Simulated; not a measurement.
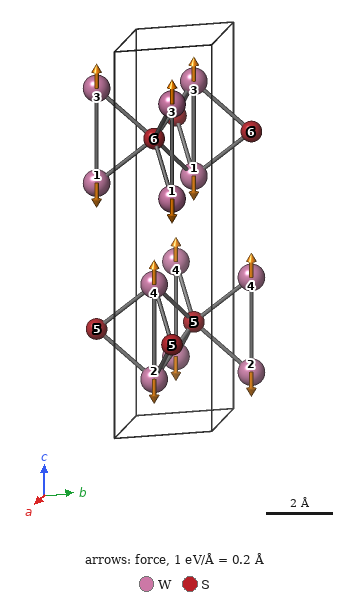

Starting geometry of solid W₂S (built on the 2H molybdenite_194 type) (coarse preliminary run) with the computed forces as orange arrows. The picture is a ball-and-stick view of the cell of the calculation, seen slightly off an axis.

Case: 2H molybdenite type (P6_3/mmc, No. 194).

Level of theory: DFT PBE, scalar-relativistic, plane waves, PAW.

Input
```yaml
crystal:
  lattice:
    - [3.0933830559, 0.0, 0.0]
    - [-1.546691528, 2.6789483101, 0.0]
    - [0.0, 0.0, 12.0319915855]
  atoms:
    - { symbol: W, position: [0.3333333333, 0.6666666667, 0.6275] }
    - { symbol: W, position: [0.6666666667, 0.3333333333, 0.1275] }
    - { symbol: W, position: [0.3333333333, 0.6666666667, 0.8725] }
    - { symbol: W, position: [0.6666666667, 0.3333333333, 0.3725] }
    - { symbol: S, position: [0.3333333333, 0.6666666667, 0.25] }
    - { symbol: S, position: [0.6666666667, 0.3333333333, 0.75] }
basis:
  ecutwfc: 420
kpoints:
  mp_grid: { grid: [6, 6, 2] }
hamiltonian:
  xc: pbe
scf:
  occupations: { method: gaussian, width: 0.1 }
  lower_state_search: "off"
output:
  forces: true
  stress: true
  eigenvalues: true
relax:
  adjacent_minimum: "off"
  f_tol: 0.04
  max_steps: 70
  cell: { stress_tol: 0.4 }
```

Run as
```bash
dft run input.yaml --threads 1 --pin off --max-ram 2560MiB --backend cpu --events-out ev --progress --plain --runs-dir out
```

Question: Is this structure relaxed? If not, where do the atoms go?

Answer: It isn't relaxed: the largest force vector, on W atoms, is 3.88 eV/Å. The atoms end up moving mostly along the starting forces (cosine between the two patterns 1.00). The largest moves relative to the cell, 0.33 Å, are those of W1, W2, W3 and W4. W3 goes along +c. S stays in place. The volume changes by −9.6 %, with a = b 3.093 → 3.102 Å (+0.3 %), c 12.032 → 10.824 Å (−10.0 %). Near-neighbour distances that change, for instance: W1–W4 3.550 → 2.763 Å, W1–W3 2.948 → 3.308 Å, W1–S6 2.316 → 2.438 Å, W1–W1 3.093 → 3.102 Å. New near contacts form: W1–W4 (3.55 → 2.76 Å), W2–W3 (3.55 → 2.76 Å). Among the angles between lasting bonds that change: W1–S6–W3 79.1° → 85.5°, W1–S6–W1 83.8° → 79.0°, S6–W3–S6 83.8° → 79.0°. The space group stays P6_3/mmc (No. 194). After 5 accepted moves (6 points after the start) the energy has fallen by 736 meV per atom. The largest force component goes from 3.9 to 0.00044 eV/Å. Pressure: −1.41 GPa at the start and −0.02 GPa at the end. The SCF was repeated once at an unchanged geometry on a basis and grid sized afresh for the cell, which shifted the energy by 0.3 meV per atom at most. Cost: 29 s on 1 thread of Arm Neoverse V1, on a shared host, peak memory 0.37 GiB.
